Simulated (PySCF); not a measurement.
## Geometry relaxation of C2H8OSi

The run: geometry relaxation of C2H8OSi. Method and program: PBE0-D3(BJ)/def2-SVPD geometry optimisation, gas phase (PySCF 2.14.0).

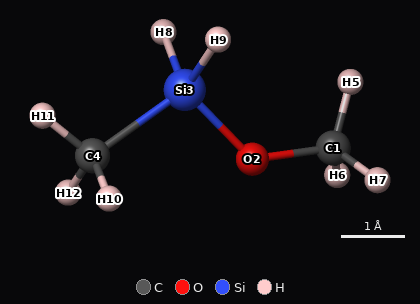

*The input geometry (ball-and-stick view, seen at a tilt; atoms are numbered from 1 in the order of the input).*

Bond lengths as drawn: C–H 1.08 to 1.09 Å, C–O 1.39 Å, C–Si 1.89 Å, H–Si 1.47 Å and O–Si 1.62 Å.

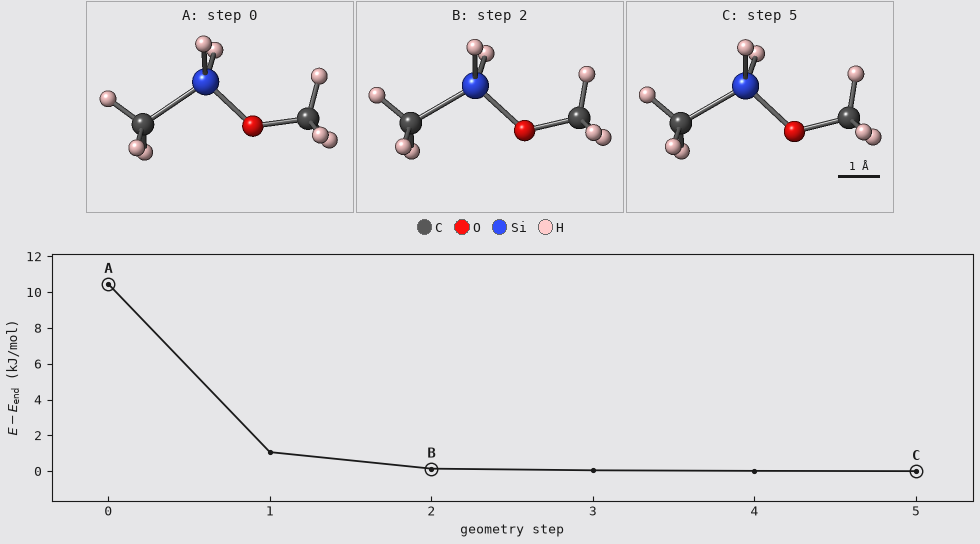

*Frames of the relaxation (ball-and-stick view, seen at a tilt) above the curves, on which the letters mark them (steps are counted from 0).*

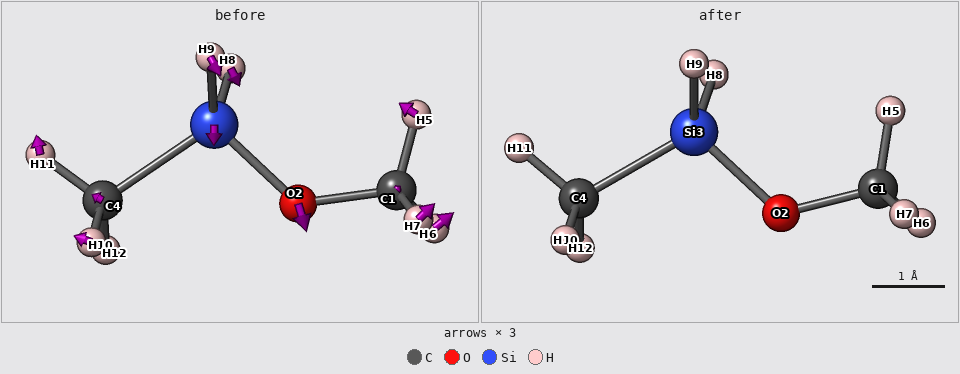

*Before (left) and after (right) the relaxation, at one scale (ball-and-stick view, seen at a tilt). The pink arrows give the displacements, magnified 3 times.*

The energy falls by 10.5 kJ/mol in 5 geometry steps. Largest force component: 1.5 eV/Å at the start, 0.016 eV/Å at the end. The largest move after the best rigid fit is that of O2, 0.14 Å. By element the largest moves are O 0.14 Å, H 0.12 Å, Si 0.10 Å, C 0.06 Å. Among the contacts that change: O2–Si3 1.622 → 1.674 Å, Si3–H8 1.470 → 1.499 Å, Si3–C4 1.887 → 1.862 Å, C4–H11 1.085 → 1.100 Å. Among the angles that change: C1–O2–Si3 129.5° → 123.3°, O2–Si3–C4 102.9° → 107.4°. (Atoms are counted from 1 in the order of the input.)

The input and output of the run follow.

The input:
```
{"job": {"xc": "PBE0", "basis": "def2-SVPD", "d3": "d3bj", "grid": 2, "kind": "geom"}, "charge": 0, "multiplicity": 1}
C     -2.067539     0.489184     0.096959
O     -0.724690     0.377429    -0.260528
Si     0.466410    -0.460150     0.455117
C      1.963525    -0.074829    -0.627321
H     -2.303857    -0.095753     0.987277
H     -2.687976     0.137819    -0.730807
H     -2.299063     1.538928     0.292346
H      0.157939    -1.897205     0.483732
H      0.661046    -0.019079     1.843840
H      2.178033     0.989065    -0.651326
H      2.840003    -0.581829    -0.238161
H      1.816170    -0.403583    -1.651128
```

The first line tells a small driver script what to run in PySCF; the rest is the geometry in Å.

Launch command:
```bash
OMP_NUM_THREADS=1 python <driver script> task.json out
```

Output:
```
step   0  E = -445.27441048  max force = 0.029167
step   1  E = -445.27798828  max force = 0.005654
step   2  E = -445.27834077  max force = 0.002024
step   3  E = -445.27837572  max force = 0.001059
step   4  E = -445.27838797  max force = 0.000466
step   5  E = -445.27839360  max force = 0.000306
optimisation converged
```

Trajectory as extended XYZ (Å, eV, eV/Å), 6 frames, from step=0 to step=5:
```
12
Properties=species:S:1:pos:R:3:forces:R:3 step=0 energy=-12116.53387
C    -2.0675    0.4892    0.0970    0.2001   0.0421  -0.1316
O    -0.7247    0.3774   -0.2605   -0.9905   0.7718  -0.7209
Si    0.4664   -0.4602    0.4551    1.4998  -0.1139  -0.3938
C     1.9635   -0.0748   -0.6273   -0.4364  -0.3289   0.6253
H    -2.3039   -0.0958    0.9873   -0.1754  -0.1962   0.3377
H    -2.6880    0.1378   -0.7308   -0.2508  -0.0778  -0.1522
H    -2.2991    1.5389    0.2923   -0.1637   0.2430   0.0848
H     0.1579   -1.8972    0.4837   -0.0988  -0.5380   0.0131
H     0.6611   -0.0191    1.8438    0.0860   0.1587   0.5197
H     2.1780    0.9891   -0.6513    0.0024   0.4928   0.0804
H     2.8400   -0.5818   -0.2382    0.5071  -0.2494   0.1632
H     1.8162   -0.4036   -1.6511   -0.1800  -0.2042  -0.4256
12
Properties=species:S:1:pos:R:3:forces:R:3 step=1 energy=-12116.63122
C    -2.0968    0.5350    0.0336   -0.0590   0.0003   0.0247
O    -0.7624    0.4665   -0.3853    0.2907  -0.0172  -0.0938
Si    0.4605   -0.3986    0.3668   -0.0413  -0.1131   0.1854
C     2.0597   -0.1450   -0.5582   -0.1215   0.1743  -0.2029
H    -2.2969   -0.0691    0.9363    0.0313  -0.0027  -0.0090
H    -2.7583    0.1745   -0.7704    0.0088  -0.0044   0.0222
H    -2.3645    1.5801    0.2577    0.0041  -0.0211   0.0099
H     0.0934   -1.8538    0.3965   -0.0183   0.0462   0.0109
H     0.5982    0.0670    1.7874   -0.0411  -0.0146  -0.0331
H     2.3221    0.9238   -0.5786    0.0125  -0.0234  -0.0120
H     2.8968   -0.6918   -0.1003   -0.0904  -0.0383   0.0845
H     1.9569   -0.4888   -1.5988    0.0241   0.0139   0.0133
12
Properties=species:S:1:pos:R:3:forces:R:3 step=2 energy=-12116.64082
C    -2.0780    0.5330    0.0284   -0.0319  -0.0209   0.0460
O    -0.7436    0.4651   -0.3925    0.0693   0.0494  -0.1041
Si    0.4589   -0.4051    0.3766   -0.0045  -0.0389   0.0621
C     2.0424   -0.1361   -0.5633   -0.0211   0.0671  -0.0864
H    -2.2682   -0.0734    0.9312   -0.0129  -0.0017   0.0058
H    -2.7422    0.1697   -0.7713    0.0020  -0.0017   0.0029
H    -2.3472    1.5762    0.2569    0.0011  -0.0034   0.0022
H     0.0830   -1.8557    0.4067   -0.0025   0.0033   0.0131
H     0.5837    0.0633    1.7951   -0.0096  -0.0104   0.0014
H     2.3068    0.9316   -0.5832    0.0002  -0.0171   0.0135
H     2.8700   -0.6874   -0.0947    0.0073  -0.0187   0.0228
H     1.9430   -0.4812   -1.6032    0.0024  -0.0071   0.0206
12
Properties=species:S:1:pos:R:3:forces:R:3 step=3 energy=-12116.64177
C    -2.0731    0.5308    0.0282   -0.0182  -0.0096   0.0241
O    -0.7391    0.4675   -0.3998   -0.0084   0.0352  -0.0544
Si    0.4575   -0.4045    0.3767    0.0129  -0.0148   0.0197
C     2.0397   -0.1330   -0.5653    0.0049   0.0047  -0.0068
H    -2.2595   -0.0769    0.9313    0.0032  -0.0018  -0.0003
H    -2.7396    0.1666   -0.7689    0.0008  -0.0013  -0.0010
H    -2.3441    1.5728    0.2593    0.0012   0.0003   0.0008
H     0.0787   -1.8540    0.4095    0.0007  -0.0017   0.0053
H     0.5762    0.0636    1.7954   -0.0014  -0.0030   0.0031
H     2.3053    0.9338   -0.5835    0.0002  -0.0008   0.0086
H     2.8646   -0.6862   -0.0921    0.0066   0.0000  -0.0029
H     1.9421   -0.4805   -1.6039   -0.0023  -0.0073   0.0037
12
Properties=species:S:1:pos:R:3:forces:R:3 step=4 energy=-12116.64210
C    -2.0716    0.5287    0.0287   -0.0049  -0.0067   0.0142
O    -0.7390    0.4710   -0.4071   -0.0157   0.0157  -0.0240
Si    0.4557   -0.4016    0.3739    0.0120  -0.0024   0.0022
C     2.0401   -0.1319   -0.5655    0.0074  -0.0147   0.0198
H    -2.2502   -0.0815    0.9317   -0.0002  -0.0005  -0.0008
H    -2.7412    0.1631   -0.7652    0.0009   0.0000  -0.0011
H    -2.3450    1.5693    0.2636    0.0007   0.0000  -0.0003
H     0.0753   -1.8507    0.4092    0.0003  -0.0013  -0.0005
H     0.5700    0.0668    1.7929    0.0004   0.0024   0.0010
H     2.3071    0.9344   -0.5826    0.0001   0.0036   0.0003
H     2.8633   -0.6859   -0.0896    0.0009   0.0048  -0.0075
H     1.9443   -0.4815   -1.6033   -0.0017  -0.0009  -0.0032
12
Properties=species:S:1:pos:R:3:forces:R:3 step=5 energy=-12116.64226
C    -2.0715    0.5261    0.0297    0.0021  -0.0001   0.0014
O    -0.7404    0.4736   -0.4131   -0.0070  -0.0028  -0.0008
Si    0.4544   -0.3983    0.3708    0.0029   0.0024  -0.0011
C     2.0416   -0.1314   -0.5649    0.0025  -0.0110   0.0157
H    -2.2439   -0.0866    0.9323    0.0008  -0.0008  -0.0009
H    -2.7435    0.1600   -0.7618   -0.0003   0.0002  -0.0004
H    -2.3469    1.5654    0.2680   -0.0006   0.0000   0.0003
H     0.0730   -1.8472    0.4078    0.0003  -0.0001  -0.0025
H     0.5653    0.0715    1.7896    0.0008   0.0038  -0.0008
H     2.3096    0.9347   -0.5820    0.0001   0.0027  -0.0039
H     2.8636   -0.6856   -0.0872   -0.0013   0.0025  -0.0034
H     1.9474   -0.4823   -1.6025   -0.0002   0.0031  -0.0038
```

Results in brief:

```csv
quantity,value
outcome,converged
total energy,−445.278394 hartree
dipole moment,0.35 D
point group,Cs
hardware,"1 CPU thread, shared host"
wall time,87 s
peak memory,0.63 GiB
```

Hardware: one thread of Arm Neoverse N1. The machine was shared with other jobs.
